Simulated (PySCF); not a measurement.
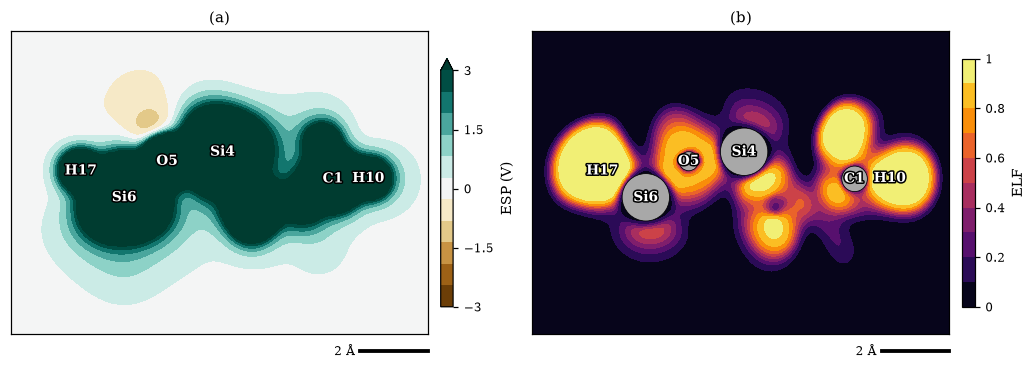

The picture shows: C₃H₁₄OSi₃ (SMILES CCC[SiH2]O[SiH2][SiH3]). (a) electrostatic potential; (b) electron localisation function on the plane of atoms O5, Si6 and H17. Grey discs cover the atomic cores in the ELF map.

Geometry: PBE0-D3(BJ)/def2-SVP.

Level of theory: B3LYP/def2-SVPD, SCF density, gas phase (PySCF 2.14.0).

```yaml
atoms:
  - { symbol: C, position_ang: [-3.3230, -0.2288, -0.0596] }
  - { symbol: C, position_ang: [-2.0866, -1.0625, 0.2449] }
  - { symbol: C, position_ang: [-0.7715, -0.4102, -0.1892] }
  - { symbol: Si, position_ang: [-0.3647, 1.2291, 0.6390] }
  - { symbol: O, position_ang: [1.2150, 1.6463, 0.3304] }
  - { symbol: Si, position_ang: [2.6645, 1.3023, -0.3917] }
  - { symbol: Si, position_ang: [3.3787, -0.8754, 0.1328] }
  - { symbol: H, position_ang: [-3.3259, 0.7237, 0.4951] }
  - { symbol: H, position_ang: [-3.3840, 0.0180, -1.1319] }
  - { symbol: H, position_ang: [-4.2442, -0.7663, 0.2115] }
  - { symbol: H, position_ang: [-2.0468, -1.2753, 1.3277] }
  - { symbol: H, position_ang: [-2.1822, -2.0460, -0.2457] }
  - { symbol: H, position_ang: [0.0716, -1.0933, 0.0159] }
  - { symbol: H, position_ang: [-0.7662, -0.2472, -1.2827] }
  - { symbol: H, position_ang: [-1.2327, 2.3362, 0.1382] }
  - { symbol: H, position_ang: [-0.5423, 1.1104, 2.1192] }
  - { symbol: H, position_ang: [3.6820, 2.2785, 0.1009] }
  - { symbol: H, position_ang: [2.5590, 1.4526, -1.8784] }
  - { symbol: H, position_ang: [2.4665, -1.9079, -0.4522] }
  - { symbol: H, position_ang: [3.4090, -1.0631, 1.6170] }
  - { symbol: H, position_ang: [4.7558, -1.0999, -0.4100] }
```

**What does the map show?**

The section cuts through C, Si, O and H sites. Si–O (1.66 Å): the ELF peaks at about 0.85 between the atoms: a polar covalent bond. C–H (1.10 Å): the ELF climbs to about 1 towards the hydrogen, as it does in any bond to H; a covalent bond by its length. Si–H (1.49 Å): the ELF climbs to about 1 towards the hydrogen. The ELF also peaks beside O5, away from the bonds: lone-pair regions. Outside the dense part of the molecule the potential is most negative (−1.1 V) near O5.

Cost: the TDDFT B3LYP/def2-SVPD run behind this (21 atoms in its input) took 6.6 min of wall time on one thread of Arm Neoverse V1, with a peak memory of 1.1 GiB. The host was shared with other jobs, which can slow a run.
